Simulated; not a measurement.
# The crystal structure of CsSnI₃

CsSnI₃, tetragonal, space group P4/mbm (No. 127), with a = 8.537 Å and c = 6.220 Å. The picture shows the structure after relaxing cell and atoms with PBEsol.

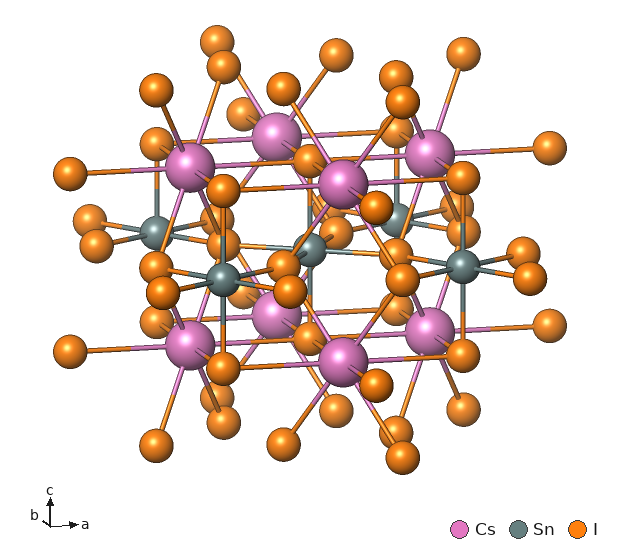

Atoms beyond the cell are drawn where they complete the neighbours of those inside.

Around each Cs lie eight I, four at 3.90 Å and four at 4.27 Å. Each Sn has six I neighbours, 3.09–3.11 Å away, at the corners of an octahedron. The SnI₆ octahedra share corners with one another. The bonds link all atoms into one three-dimensional net.

The conventional cell holds 2 formula units in 453.3 Å³, which makes a density of 4.63 g/cm³. The structure was constructed for the calculation and doesn't come from an experiment.

Measured cost: 20 s on 8 threads of Arm Neoverse V2, shared host (cell relaxation, PBEsol, CsSnI3, 10 atoms, k-mesh 4×4×6, cutoff 420 eV).
